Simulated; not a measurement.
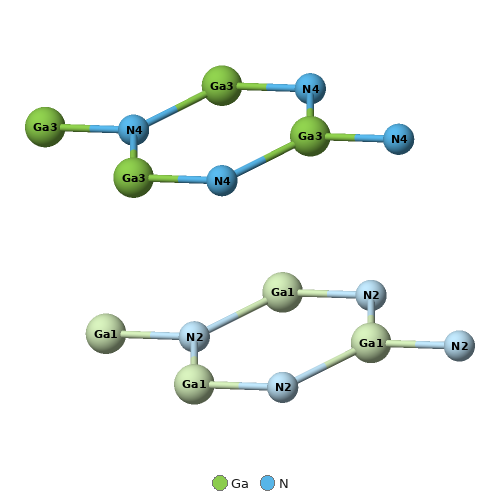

Three computed energy maps of cells of GaN. The picture above is the structure of the first map (first grid point; the lower layer is drawn fainter).

Map 1

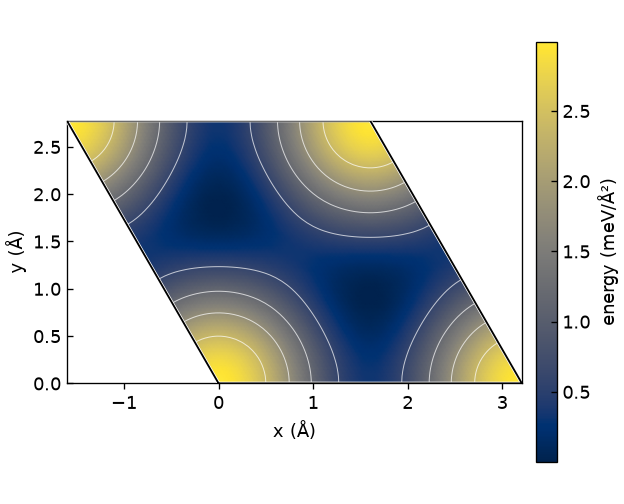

A bilayer of two GaN sheets of the honeycomb type (4 atoms in the cell). The upper layer of a bilayer is slid over the lower one; relaxed at each slide: nothing; the origin of the map has Ga3 above Ga1; the distance between the facing planes is held at 4.20 Å. Places are given modulo a cell vector. The map is drawn in real space over the plane of the slide. The scan uses a 6 × 6 grid; 7 points were computed and 29 follow by symmetry. All energies are given in meV/Å² relative to the lowest grid point. At a held distance the lowest stacking need not be the one that binds best once the distance relaxes. The calculation used an electronic-structure code, DFT PBE+D3(BJ), scalar-relativistic, plane waves, PAW. Settings: cutoff 420 eV, k-mesh 9×9×1, gaussian smearing 0.05 eV, no spin polarisation.

Drawn: a smooth colour map with a few white contour lines, the outline of one cell of the plane. Between grid points the surface is interpolated.

Map 2

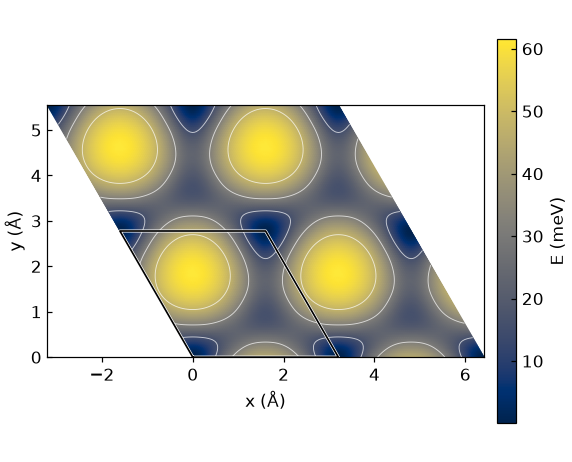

CO on a two-dimensional sheet of GaN of the honeycomb type (8 atoms of substrate and one adsorbate in a 2 × 2 cell). CO is moved over the surface cell; relaxed at each place: the height of the adsorbate's atoms; substrate rigid; the origin of the map has the adsorbate above Ga1. Places are given modulo a cell vector. The map is drawn in real space over the plane of the surface. Grid: 6 × 6 points; 10 points were computed and 26 follow by symmetry. Places are given in fractions of the 1 × 1 surface cell. All energies are given in meV relative to the lowest grid point. Theory: DFT PBE+D3(BJ), scalar-relativistic, plane waves, PAW. Settings: cutoff 420 eV, k-mesh 6×6×1, gaussian smearing 0.05 eV, no spin polarisation.

Drawn: a smooth colour map with a few white contour lines, the outline of one cell of the 2 × 2 shown. Between grid points the surface is interpolated.

Map 3

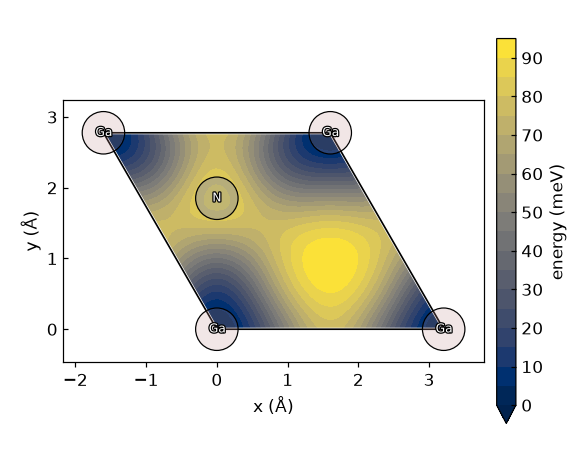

H on a two-dimensional sheet of GaN of the honeycomb type (8 atoms of substrate and one adsorbate in a 2 × 2 cell). 
- H is moved over the surface cell at a fixed height above a rigid substrate; the origin of the map has the adsorbate above Ga1; the height is held at 2.20 Å.
- Places are given modulo a cell vector. The map is drawn in real space over the plane of the surface.
- Grid: 6 × 6 points; 10 points were computed and 26 follow by symmetry.
- Places are given in fractions of the 1 × 1 surface cell.
- Energies are in meV, from the lowest grid point.
- At a fixed height the lowest place need not be the adsorption site.
- These are results of DFT PBE+D3(BJ), scalar-relativistic, plane waves, PAW, not measurements. Settings: cutoff 420 eV, k-mesh 6×6×1, gaussian smearing 0.05 eV, spin-polarised.

The picture shows filled contours, labelled circles for the atoms of the top layer, the outline of one cell of the plane. Between grid points the surface is interpolated.

Question: What does each map show?

Answer: Map 1: The lowest grid point is at (2/6, 4/6) of the cell vectors; the map holds 2 wells of about this depth. The highest grid point, (0/6, 0/6) of the cell vectors, lies 2.99 meV/Å² above the lowest. On the interpolated surface the easiest way out of the lowest well to a well of about the same depth near (4/6, 2/6) of the cell vectors passes a barrier of about 0.33 meV/Å². Facing atoms of the upper layer at the lowest point: Ga above N, N above a hollow; at the highest: Ga above Ga, N above N.
Map 2: The lowest grid point is at the top site over a surface Ga atom, (0/6, 0/6) of the cell vectors. A higher local minimum lies near a sixfold hollow (Ga–Ga–Ga–N–N–N), (4/6, 2/6) of the cell vectors (16.3 meV above the lowest at that grid point). The highest grid point, the top site over a surface N atom, (2/6, 4/6) of the cell vectors, lies 61.6 meV above the lowest. On the interpolated surface the easiest way out of the lowest well to the well at a sixfold hollow (Ga–Ga–Ga–N–N–N), (4/6, 2/6) of the cell vectors passes a barrier of about 23 meV.
Map 3: The lowest grid point is at the top site over a surface Ga atom, (0/6, 0/6) of the cell vectors. No other kind of well shows on this grid. The highest grid point, a sixfold hollow (Ga–Ga–Ga–N–N–N), (4/6, 2/6) of the cell vectors, lies 95 meV above the lowest. On the interpolated surface the easiest way out of the lowest well to its copy in the next cell or period passes a barrier of about 76 meV. At the lowest point the adsorbate has 1 Ga at 2.20 Å as nearest neighbours, at the highest 3 Ga at 2.88 Å and 3 N at 2.88 Å.

PAW datasets: the set soft_1.

Timing: 3 timed runs behind this (inputs of 4 to 10 atoms) took 47 s to 48 min of wall time each, on one thread of various Arm Neoverse and Intel Xeon processors. Launch command: `dft run input.yaml --threads 1 --pin off --max-ram 3072MiB --backend cpu --events-out ev --progress --plain --runs-dir out`. The hosts were shared with other jobs. The program was a development build.
